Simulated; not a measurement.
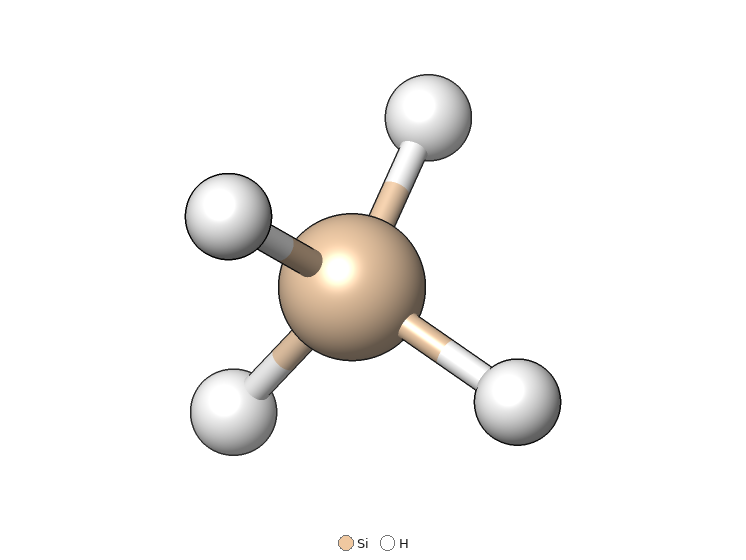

Ball-and-stick drawing of a structure.

The geometry was computed by an optimisation with PBE0-D4/def2-TZVP.

Identify the structure.

The molecule is SiH₄. This geometry has Td symmetry. Coordination: 1 Si tetrahedral.

More results for the same structure follow; atom numbers are the same in all pictures, views and colours differ.

## Thermal motion

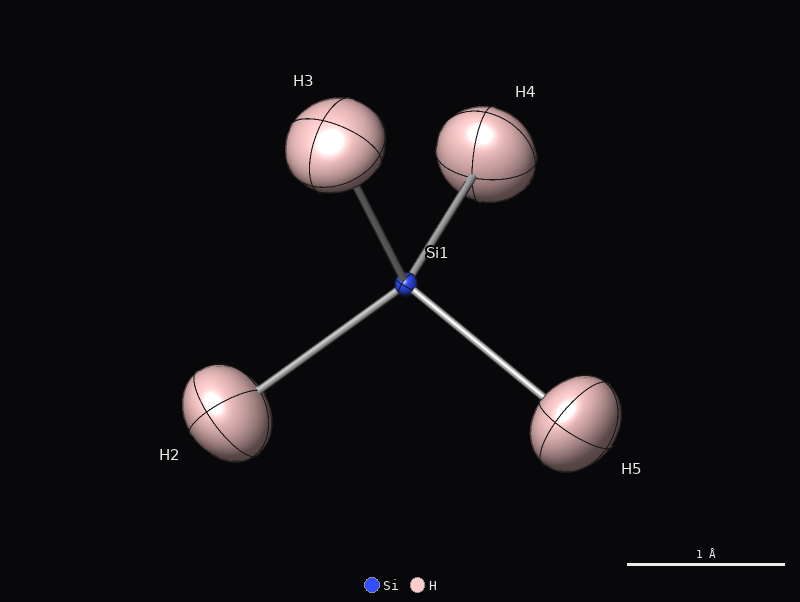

Displacement ellipsoids at the 50 % level, enlarged 2 times, from the internal vibrations of the free molecule (harmonic, no overall translation or rotation; no half-axis is drawn under 0.075 Å). Vibrations computed with RKS PBE0-D4/def2-TZVP. Temperature: 400 K.

Which atom has the largest mean-square displacement?

H2, H3, H4, H5, with U_eq = 0.0100 Å².

Give the displacement parameters, one line for each set of equivalent atoms.

```csv
atom,U_eq (Å²),rms amplitudes (Å)
Si1,0.00007,"0.008, 0.008, 0.008"
"H2, H3, H4, H5",0.0100,"0.085, 0.107, 0.107"
```

## Vibrations

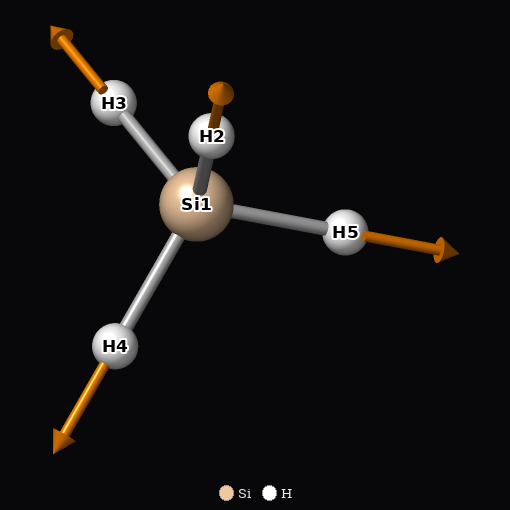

The arrows show one normal mode. Harmonic vibrations computed with RKS PBE0-D4/def2-TZVP at a stationary point of the same level.

Describe the motion.

Mostly in-phase stretching of 4 Si–H bonds.

Estimate its harmonic wavenumber.

2235 cm⁻¹; it is mode 6 of 9 counted from the lowest.

## Charges

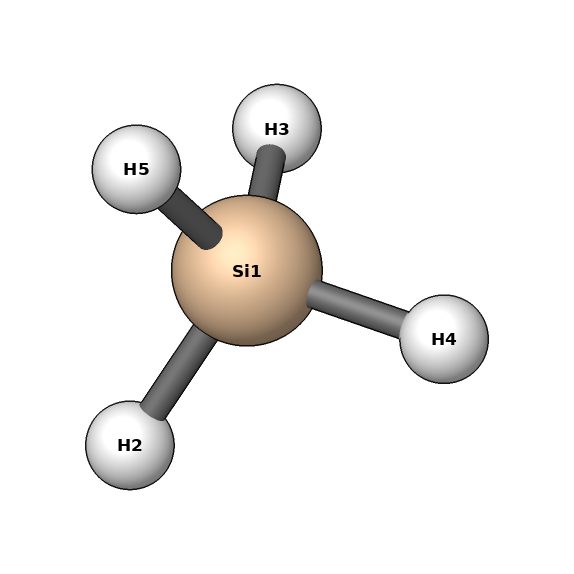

The questions are on Mulliken charges. Properties computed with RKS PBE0-D4/def2-TZVP.

Give the Mulliken charges atom by atom.

| atom | value (e) |
| --- | --- |
| Si1 | 0.07 |
| H2 | −0.02 |
| H3 | −0.02 |
| H4 | −0.02 |
| H5 | −0.02 |

Mulliken values depend strongly on the basis set and can even reverse the polarity of a bond.

Wall-clock times with 5 atoms in the input: PBE0-D4/def2-TZVP relaxation, 1.4 s; PBE0-D4/def2-TZVP vibrational analysis, 6.5 s. They ran on 4 threads of AMD EPYC 7R13. Launch command: `dft run in.yaml --threads 4 --pin off --events-out ev --progress --plain --max-ram 66560MiB --backend cpu`. Each time covers all that its run computed. The hosts were shared, so the times are rough. The program was a development build.
